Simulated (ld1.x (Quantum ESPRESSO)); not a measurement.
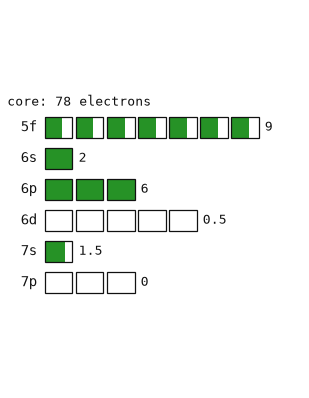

**Figure 1.** The valence shells of the reference configuration: a box for each of the 2l + 1 orbitals, shaded by the share of the shell that is filled, with the electron count at the right.

## Pseudopotential generation for Bk (part 1 of 2)

Berkelium (Bk, Z = 97), core [Xe] 4f14 5d10, reference valence 5f9 6s2 6p6 6d0.5 7s1.5 7p0, valence charge 19. Computed at this level: RRKJ potential, PBEsol, scalar-relativistic, made with ld1.x (Quantum ESPRESSO) 7.5.

### Input file
```
 &input
   title='Bk', zed=97., rel=1, dft='PBESOL', iswitch=3,
   config='[Rn] 5f9 6d0.5 7s1.5 7p0',
   nld=4, rlderiv=3.20, eminld=-6.0, emaxld=5.0, deld=0.02
 /
 &inputp
   pseudotype=2, tm=.false., lloc=0,
   nlcc=.true., new_core_ps=.true., rcore=1.46,
   file_pseudopw='Bk.UPF', file_wfcaegen='ae.wfc', file_wfcncgen='nc.wfc', file_beta='beta', file_chi='chi'
 /
4
6P  2  1   6.00   0.00  2.00  2.00  0.0
6D  3  2   0.50   0.00  2.95  2.95  0.0
5F  4  3   9.00   0.00  1.25  1.25  0.0
6S  1  0   2.00   0.00  1.65  1.65  0.0
 &test
   configts(1)='5f9 6s2 6p6 6d0.5 7s1.5 7p0'
 /
```

### Input of the test run
```
 &input
   title='Bk', zed=97., rel=1, dft='PBESOL', iswitch=2,
   config='[Rn] 5f9 6d0.5 7s1.5 7p0'
 /
 &test
   file_pseudo='Bk.UPF', nconf=8,
   configts(1)='5f9 6s2 6p6 6d0.5 7s1.5 7p0',
   configts(2)='5f9 6s2 6p6 6d0 7s2 7p0',
   configts(3)='5f9 6s2 6p6 6d0 7s1 7p0',
   configts(4)='5f9 6s2 6p6 6d0 7s0 7p0',
   configts(5)='5f8 6s2 6p6 6d0 7s0 7p0',
   configts(6)='5f9 6s1 6p6 6d0 7s2 7p0',
   configts(7)='5f7 6s2 6p6 6d0 7s0 7p0',
   configts(8)='5f8 6s2 6p6 6d0 7s2 7p0'
 /
```

Hardware: 1 CPU thread, shared host.

Command:
```bash
ld1.x < Bk.in > Bk.out
```

### The program's output
```
     Program LD1 v.7.5
     --------------------------- All-electron run ----------------------------

     Bk
     scalar relativistic calculation

     atomic number is 97.00
     dft =PBESOL   lsd =0 sic =0 latt =0  beta=0.20 tr2=1.0E-14
     Exchange-correlation= PBESOL
                           (   1   4  10   8   0   0   0)
     mesh =1295 r(mesh) =  99.51307 a.u. xmin = -7.00 dx = 0.01250
     1 Ry =  13.60569312 eV, c = 137.03599908

     n l     nl                  e(Ry)          e(Ha)          e(eV)
     1 0     1S 1( 2.00)     -9726.0780     -4863.0390   -132330.0330
     2 0     2S 1( 2.00)     -1856.2504      -928.1252    -25255.5739
     2 1     2P 1( 6.00)     -1509.3636      -754.6818    -20535.9375
     3 0     3S 1( 2.00)      -476.4650      -238.2325     -6482.6365
     3 1     3P 1( 6.00)      -381.4787      -190.7393     -5190.2815
     4 0     4S 1( 2.00)      -125.0212       -62.5106     -1701.0006
     4 1     4P 1( 6.00)       -94.0971       -47.0485     -1280.2556
     3 2     3D 1(10.00)      -306.2851      -153.1425     -4167.2208
     5 0     5S 1( 2.00)       -28.3390       -14.1695      -385.5712
     5 1     5P 1( 6.00)       -18.5304        -9.2652      -252.1192
     4 2     4D 1(10.00)       -65.4922       -32.7461      -891.0671
     6 0     6S 1( 2.00)        -3.9947        -1.9973       -54.3505
     5 2     5D 1(10.00)        -8.9066        -4.4533      -121.1809
     4 3     4F 1(14.00)       -36.0082       -18.0041      -489.9169
     6 1     6P 1( 6.00)        -1.7362        -0.8681       -23.6219
     5 3     5F 1( 9.00)        -0.2528        -0.1264        -3.4400
     6 2     6D 1( 0.50)        -0.0643        -0.0322        -0.8751
     7 0     7S 1( 1.50)        -0.2892        -0.1446        -3.9345
     7 1     7P 1( 0.00)        -0.0662        -0.0331        -0.9003

     final scf error:  2.6E-15 reached in  35 iterations

     Etot =  -64139.630894 Ry,  -32069.815447 Ha, -872664.134966 eV

     Ekin =   77466.987364 Ry,   38733.493682 Ha, 1053992.057244 eV
     Encl = -164269.304938 Ry,  -82134.652469 Ha,-2234997.752512 eV
     Eh   =   23688.120981 Ry,   11844.060490 Ha,  322293.304723 eV
     Exc  =   -1025.434301 Ry,    -512.717151 Ha,  -13951.744421 eV

     normalization and overlap integrals

     s(1S/1S) =  1.000000  <r> =   0.0126  <r2> =    0.0002  r(max) =   0.0074
     s(2S/2S) =  1.000000  <r> =   0.0528  <r2> =    0.0033  r(max) =   0.0445
     s(2P/2P) =  1.000000  <r> =   0.0500  <r2> =    0.0031  r(max) =   0.0388
     s(3S/3S) =  1.000000  <r> =   0.1363  <r2> =    0.0213  r(max) =   0.1256
     s(3P/3P) =  1.000000  <r> =   0.1420  <r2> =    0.0234  r(max) =   0.1304
     s(4S/4S) =  1.000000  <r> =   0.2936  <r2> =    0.0973  r(max) =   0.2795
     s(4P/4P) =  1.000000  <r> =   0.3189  <r2> =    0.1154  r(max) =   0.3013
     s(3D/3D) =  1.000000  <r> =   0.1295  <r2> =    0.0196  r(max) =   0.1068
     s(5S/5S) =  1.000000  <r> =   0.6005  <r2> =    0.4030  r(max) =   0.5699
     s(5P/5P) =  1.000000  <r> =   0.6796  <r2> =    0.5183  r(max) =   0.6378
     s(4D/4D) =  1.000000  <r> =   0.3299  <r2> =    0.1251  r(max) =   0.3051
     s(6S/6S) =  1.000000  <r> =   1.3277  <r2> =    1.9719  r(max) =   1.2066
     s(5D/5D) =  1.000000  <r> =   0.7893  <r2> =    0.7075  r(max) =   0.7138
     s(4F/4F) =  1.000000  <r> =   0.3215  <r2> =    0.1203  r(max) =   0.2626
     s(6P/6P) =  1.000000  <r> =   1.6882  <r2> =    3.2240  r(max) =   1.4737
     s(5F/5F) =  1.000000  <r> =   1.2527  <r2> =    2.0078  r(max) =   0.8939
     s(6D/6D) =  1.000000  <r> =   3.9478  <r2> =   20.1135  r(max) =   2.4298
     s(7S/7S) =  1.000000  <r> =   3.9896  <r2> =   18.1371  r(max) =   3.3211
     s(7P/7P) =  1.000000  <r> =   6.5019  <r2> =   49.3757  r(max) =   5.1438

     ------------------------ End of All-electron run ------------------------

     --------------------- Generating NC pseudopotential ---------------------

      Generating local pot.: lloc=0, matching radius rcloc =   1.6500

      Computing core charge for nlcc:

       r > 1.47 : true rho core
      Core charge pseudized with two Bessel functions
      Integrated core pseudo-charge :  10.65

      Wfc   6P  rcut= 2.014  Estimated cut-off energy=       44.35 Ry
      This function has    0 nodes for 0 < r <    2.014

      Wfc   6D  rcut= 2.931  Estimated cut-off energy=       26.87 Ry
      This function has    0 nodes for 0 < r <    2.931

      Wfc   5F  rcut= 1.253  Estimated cut-off energy=      188.02 Ry
      This function has    0 nodes for 0 < r <    1.253

     ------------------- End of pseudopotential generation -------------------

     --------------------------- All-electron run ----------------------------

     Bk
     scalar relativistic calculation

     atomic number is 97.00
     dft =PBESOL   lsd =0 sic =0 latt =0  beta=0.20 tr2=1.0E-14
     Exchange-correlation= PBESOL
                           (   1   4  10   8   0   0   0)
     mesh =1295 r(mesh) =  99.51307 a.u. xmin = -7.00 dx = 0.01250
     1 Ry =  13.60569312 eV, c = 137.03599908

     n l     nl                  e(Ry)          e(Ha)          e(eV)
     1 0     1S 1( 2.00)     -9726.0780     -4863.0390   -132330.0330
     2 0     2S 1( 2.00)     -1856.2504      -928.1252    -25255.5739
     2 1     2P 1( 6.00)     -1509.3636      -754.6818    -20535.9375
     3 0     3S 1( 2.00)      -476.4650      -238.2325     -6482.6365
     3 1     3P 1( 6.00)      -381.4787      -190.7393     -5190.2815
     4 0     4S 1( 2.00)      -125.0212       -62.5106     -1701.0006
     4 1     4P 1( 6.00)       -94.0971       -47.0485     -1280.2556
     3 2     3D 1(10.00)      -306.2851      -153.1425     -4167.2208
     5 0     5S 1( 2.00)       -28.3390       -14.1695      -385.5712
     5 1     5P 1( 6.00)       -18.5304        -9.2652      -252.1192
     4 2     4D 1(10.00)       -65.4922       -32.7461      -891.0671
     6 0     6S 1( 2.00)        -3.9947        -1.9973       -54.3505
     5 2     5D 1(10.00)        -8.9066        -4.4533      -121.1809
     4 3     4F 1(14.00)       -36.0082       -18.0041      -489.9169
     6 1     6P 1( 6.00)        -1.7362        -0.8681       -23.6219
     5 3     5F 1( 9.00)        -0.2528        -0.1264        -3.4400
     6 2     6D 1( 0.50)        -0.0643        -0.0322        -0.8751
     7 0     7S 1( 1.50)        -0.2892        -0.1446        -3.9345
     7 1     7P 1( 0.00)        -0.0662        -0.0331        -0.9003

     final scf error:  2.6E-15 reached in  35 iterations

     Etot =  -64139.630894 Ry,  -32069.815447 Ha, -872664.134966 eV

     Ekin =   77466.987364 Ry,   38733.493682 Ha, 1053992.057244 eV
     Encl = -164269.304938 Ry,  -82134.652469 Ha,-2234997.752512 eV
     Eh   =   23688.120981 Ry,   11844.060490 Ha,  322293.304723 eV
     Exc  =   -1025.434301 Ry,    -512.717151 Ha,  -13951.744421 eV

     normalization and overlap integrals

     s(1S/1S) =  1.000000  <r> =   0.0126  <r2> =    0.0002  r(max) =   0.0074
     s(2S/2S) =  1.000000  <r> =   0.0528  <r2> =    0.0033  r(max) =   0.0445
     s(2P/2P) =  1.000000  <r> =   0.0500  <r2> =    0.0031  r(max) =   0.0388
     s(3S/3S) =  1.000000  <r> =   0.1363  <r2> =    0.0213  r(max) =   0.1256
     s(3P/3P) =  1.000000  <r> =   0.1420  <r2> =    0.0234  r(max) =   0.1304
     s(4S/4S) =  1.000000  <r> =   0.2936  <r2> =    0.0973  r(max) =   0.2795
     s(4P/4P) =  1.000000  <r> =   0.3189  <r2> =    0.1154  r(max) =   0.3013
     s(3D/3D) =  1.000000  <r> =   0.1295  <r2> =    0.0196  r(max) =   0.1068
     s(5S/5S) =  1.000000  <r> =   0.6005  <r2> =    0.4030  r(max) =   0.5699
     s(5P/5P) =  1.000000  <r> =   0.6796  <r2> =    0.5183  r(max) =   0.6378
     s(4D/4D) =  1.000000  <r> =   0.3299  <r2> =    0.1251  r(max) =   0.3051
     s(6S/6S) =  1.000000  <r> =   1.3277  <r2> =    1.9719  r(max) =   1.2066
     s(5D/5D) =  1.000000  <r> =   0.7893  <r2> =    0.7075  r(max) =   0.7138
     s(4F/4F) =  1.000000  <r> =   0.3215  <r2> =    0.1203  r(max) =   0.2626
     s(6P/6P) =  1.000000  <r> =   1.6882  <r2> =    3.2240  r(max) =   1.4737
     s(5F/5F) =  1.000000  <r> =   1.2527  <r2> =    2.0078  r(max) =   0.8939
     s(6D/6D) =  1.000000  <r> =   3.9478  <r2> =   20.1135  r(max) =   2.4298
     s(7S/7S) =  1.000000  <r> =   3.9896  <r2> =   18.1371  r(max) =   3.3211
     s(7P/7P) =  1.000000  <r> =   6.5019  <r2> =   49.3757  r(max) =   5.1438

     ------------------------ End of All-electron run ------------------------

     Computing logarithmic derivative in   3.21896
     Message from routine compute phi:
     negative determinant

      ld=  -0.829974 f2ae  1.460729 faenor  0.649845
     Message from routine compute phi:
     negative determinant

      ld=  -0.102721 f2ae -0.137623 faenor  0.463349
     Computing logarithmic derivative in   3.21896
     Computing the partial wave expansion
       no projector for channel:   0
     R is outside the sphere for l=    1 j= 0.00
     R is outside the sphere for l=    2 j= 0.00
     R is outside the sphere for l=    3 j= 0.00

     ---------------------- Testing the pseudopotential ----------------------

     Bk
     scalar relativistic calculation

     atomic number is 97.00   valence charge is 19.00
     dft =PBESOL   lsd =0 sic =0 latt =0  beta=0.20 tr2=1.0E-14
     mesh =1295 r(mesh) =  99.51307 xmin = -7.00 dx = 0.01250

     n l     nl             e AE (Ry)        e PS (Ry)    De AE-PS (Ry)
     4 3     5F   1( 9.00)       -0.25284       -0.25284       -0.00000
     1 0     6S   1( 2.00)       -3.99469       -3.99470        0.00001
     2 1     6P   1( 6.00)       -1.73618       -1.73618        0.00000
     3 2     6D   1( 0.50)       -0.06432       -0.06432       -0.00000
     2 0     7S   1( 1.50)       -0.28918       -0.30179        0.01261  !
     3 1     7P   1( 0.00)       -0.06617       -0.06676        0.00059

     eps = 6.2E-15  iter =  4

     Etot =  -64139.630894 Ry,  -32069.815447 Ha, -872664.134966 eV
     Etotps =  -238.480575 Ry,    -119.240288 Ha,   -3244.693525 eV

     Ekin =     151.837178 Ry,      75.918589 Ha,    2065.850045 eV
     Encl =    -458.827004 Ry,    -229.413502 Ha,   -6242.659415 eV
     Ehrt =     205.049500 Ry,     102.524750 Ha,    2789.840570 eV
     Ecxc =     -45.712206 Ry,     -22.856103 Ha,    -621.946241 eV
     (Ecc =     -16.975636 Ry,      -8.487818 Ha,    -230.965295 eV)
     Epseu=     -90.828043 Ry,     -45.414022 Ha,   -1235.778484 eV

     ---------------------- End of pseudopotential test ----------------------
```

### Output of the test run (extracts)
```
     ---------------------- Testing the pseudopotential ----------------------

     Bk
     scalar relativistic calculation

     atomic number is 97.00   valence charge is 19.00
     dft =PBESOL   lsd =0 sic =0 latt =0  beta=0.20 tr2=1.0E-14
     mesh =1295 r(mesh) =  99.51307 xmin = -7.00 dx = 0.01250

     n l     nl             e AE (Ry)        e PS (Ry)    De AE-PS (Ry)
     4 3     5F   1( 9.00)       -0.25284       -0.25284       -0.00000
     1 0     6S   1( 2.00)       -3.99469       -3.99470        0.00001
     2 1     6P   1( 6.00)       -1.73618       -1.73618        0.00000
     3 2     6D   1( 0.50)       -0.06432       -0.06432       -0.00000
     2 0     7S   1( 1.50)       -0.28918       -0.30179        0.01261  !
     3 1     7P   1( 0.00)       -0.06617       -0.06676        0.00059

     eps = 4.9E-15  iter = 19

     Etot =  -64139.630894 Ry,  -32069.815447 Ha, -872664.134969 eV
     Etotps =  -238.480571 Ry,    -119.240286 Ha,   -3244.693470 eV

     Ekin =     151.837183 Ry,      75.918592 Ha,    2065.850119 eV
     Encl =    -458.827003 Ry,    -229.413501 Ha,   -6242.659394 eV
     Ehrt =     205.049499 Ry,     102.524749 Ha,    2789.840555 eV
     Ecxc =     -45.712206 Ry,     -22.856103 Ha,    -621.946241 eV
     (Ecc =     -16.975636 Ry,      -8.487818 Ha,    -230.965295 eV)
     Epseu=     -90.828045 Ry,     -45.414023 Ha,   -1235.778509 eV

     ---------------------- End of pseudopotential test ----------------------

     ---------------------- Testing the pseudopotential ----------------------

     Bk
     scalar relativistic calculation

     atomic number is 97.00   valence charge is 19.00
     dft =PBESOL   lsd =0 sic =0 latt =0  beta=0.20 tr2=1.0E-14
     mesh =1295 r(mesh) =  99.51307 xmin = -7.00 dx = 0.01250

     n l     nl             e AE (Ry)        e PS (Ry)    De AE-PS (Ry)
     4 3     5F   1( 9.00)       -0.26477       -0.25951       -0.00527  !
     1 0     6S   1( 2.00)       -4.00818       -4.00366       -0.00453
     2 1     6P   1( 6.00)       -1.74803       -1.74452       -0.00351
     3 2     6D   1( 0.00)       -0.06751       -0.06491       -0.00259
     2 0     7S   1( 2.00)       -0.29166       -0.30134        0.00968  !
     3 1     7P   1( 0.00)       -0.06323       -0.06285       -0.00038

     eps = 1.1E-15  iter = 15

     Etot =  -64139.743055 Ry,  -32069.871528 Ha, -872665.661001 eV
     Etotps =  -238.599062 Ry,    -119.299531 Ha,   -3246.305618 eV
     dEtot_ae =      -0.112161 Ry
     dEtot_ps =      -0.118491 Ry,   Delta E=       0.006329 Ry

     Ekin =     151.675139 Ry,      75.837569 Ha,    2063.645393 eV
     Encl =    -458.588399 Ry,    -229.294199 Ha,   -6239.413025 eV
     Ehrt =     204.910109 Ry,     102.455055 Ha,    2787.944061 eV
     Ecxc =     -45.708416 Ry,     -22.854208 Ha,    -621.894686 eV
     (Ecc =     -16.975636 Ry,      -8.487818 Ha,    -230.965295 eV)
     Epseu=     -90.887495 Ry,     -45.443747 Ha,   -1236.587362 eV

     ---------------------- End of pseudopotential test ----------------------

     ---------------------- Testing the pseudopotential ----------------------

     Bk
     scalar relativistic calculation

     atomic number is 97.00   valence charge is 19.00
     dft =PBESOL   lsd =0 sic =0 latt =0  beta=0.20 tr2=1.0E-14
     mesh =1295 r(mesh) =  99.51307 xmin = -7.00 dx = 0.01250

     n l     nl             e AE (Ry)        e PS (Ry)    De AE-PS (Ry)
     4 3     5F   1( 9.00)       -0.74435       -0.75635        0.01199  !
     1 0     6S   1( 2.00)       -4.49175       -4.50380        0.01205  !
     2 1     6P   1( 6.00)       -2.23109       -2.24313        0.01204  !
     3 2     6D   1( 0.00)       -0.48242       -0.49927        0.01685  !
     2 0     7S   1( 1.00)       -0.67923       -0.71684        0.03761  !
     3 1     7P   1( 0.00)       -0.37036       -0.39558        0.02523  !

     eps = 9.4E-15  iter = 15

     Etot =  -64139.261794 Ry,  -32069.630897 Ha, -872659.113100 eV
     Etotps =  -238.094695 Ry,    -119.047347 Ha,   -3239.443354 eV
     dEtot_ae =       0.369101 Ry
     dEtot_ps =       0.385876 Ry,   Delta E=      -0.016776 Ry

     Ekin =     152.040976 Ry,      76.020488 Ha,    2068.622866 eV
     Encl =    -449.169894 Ry,    -224.584947 Ha,   -6111.267742 eV
     Ehrt =     195.753967 Ry,      97.876983 Ha,    2663.368401 eV
     Ecxc =     -45.329186 Ry,     -22.664593 Ha,    -616.734989 eV
     (Ecc =     -16.975636 Ry,      -8.487818 Ha,    -230.965295 eV)
     Epseu=     -91.390558 Ry,     -45.695279 Ha,   -1243.431890 eV

     ---------------------- End of pseudopotential test ----------------------

     ---------------------- Testing the pseudopotential ----------------------

     Bk
     scalar relativistic calculation

     atomic number is 97.00   valence charge is 19.00
     dft =PBESOL   lsd =0 sic =0 latt =0  beta=0.20 tr2=1.0E-14
     mesh =1295 r(mesh) =  99.51307 xmin = -7.00 dx = 0.01250

     n l     nl             e AE (Ry)        e PS (Ry)    De AE-PS (Ry)
     4 3     5F   1( 9.00)       -1.29563       -1.32524        0.02961  !
     1 0     6S   1( 2.00)       -5.04890       -5.07684        0.02794  !
     2 1     6P   1( 6.00)       -2.78404       -2.81113        0.02709  !
     3 2     6D   1( 0.00)       -0.96218       -0.99997        0.03779  !
     2 0     7S   1( 0.00)       -1.10544       -1.17711        0.07167  !
     3 1     7P   1( 0.00)       -0.71464       -0.78327        0.06863  !

     eps = 9.1E-15  iter = 12

     Etot =  -64138.372802 Ry,  -32069.186401 Ha, -872647.017758 eV
     Etotps =  -237.150567 Ry,    -118.575283 Ha,   -3226.597834 eV
     dEtot_ae =       1.258092 Ry
     dEtot_ps =       1.330005 Ry,   Delta E=      -0.071913 Ry

     Ekin =     152.476168 Ry,      76.238084 Ha,    2074.543947 eV
     Encl =    -438.380156 Ry,    -219.190078 Ha,   -5964.465871 eV
     Ehrt =     185.778491 Ry,      92.889245 Ha,    2527.645131 eV
     Ecxc =     -44.908806 Ry,     -22.454403 Ha,    -611.015433 eV
     (Ecc =     -16.975636 Ry,      -8.487818 Ha,    -230.965295 eV)
     Epseu=     -92.116263 Ry,     -46.058132 Ha,   -1253.305609 eV

     ---------------------- End of pseudopotential test ----------------------

     ---------------------- Testing the pseudopotential ----------------------

     Bk
     scalar relativistic calculation

     atomic number is 97.00   valence charge is 19.00
     dft =PBESOL   lsd =0 sic =0 latt =0  beta=0.20 tr2=1.0E-14
     mesh =1295 r(mesh) =  99.51307 xmin = -7.00 dx = 0.01250

     n l     nl             e AE (Ry)        e PS (Ry)    De AE-PS (Ry)
     4 3     5F   1( 8.00)       -2.33956       -2.37269        0.03313  !
     1 0     6S   1( 2.00)       -6.06648       -6.09563        0.02915  !
     2 1     6P   1( 6.00)       -3.72047       -3.74511        0.02465  !
     3 2     6D   1( 0.00)       -1.70583       -1.73874        0.03291  !
     2 0     7S   1( 0.00)       -1.72338       -1.81452        0.09113  !
     3 1     7P   1( 0.00)       -1.21898       -1.30160        0.08262  !

     eps = 7.2E-15  iter = 12

     Etot =  -64136.562749 Ry,  -32068.281375 Ha, -872622.390730 eV
     Etotps =  -235.312704 Ry,    -117.656352 Ha,   -3201.592434 eV
     dEtot_ae =       3.068145 Ry
     dEtot_ps =       3.167868 Ry,   Delta E=      -0.099723 Ry

     Ekin =     145.000943 Ry,      72.500472 Ha,    1972.838334 eV
     Encl =    -418.518866 Ry,    -209.259433 Ha,   -5694.239257 eV
     Ehrt =     168.959174 Ry,      84.479587 Ha,    2298.806674 eV
     Ecxc =     -43.671718 Ry,     -21.835859 Ha,    -594.183994 eV
     (Ecc =     -16.975636 Ry,      -8.487818 Ha,    -230.965295 eV)
     Epseu=     -87.082237 Ry,     -43.541118 Ha,   -1184.814192 eV

     ---------------------- End of pseudopotential test ----------------------
```

(Continued in part 2.) Outcome of the run: generated; the pseudo-atom misses its reference levels by up to 0.17 eV (7s, which has no pseudo-wave of its own).

Timing: the run behind this took 2.8 s (wall time) on one thread (processor not recorded).
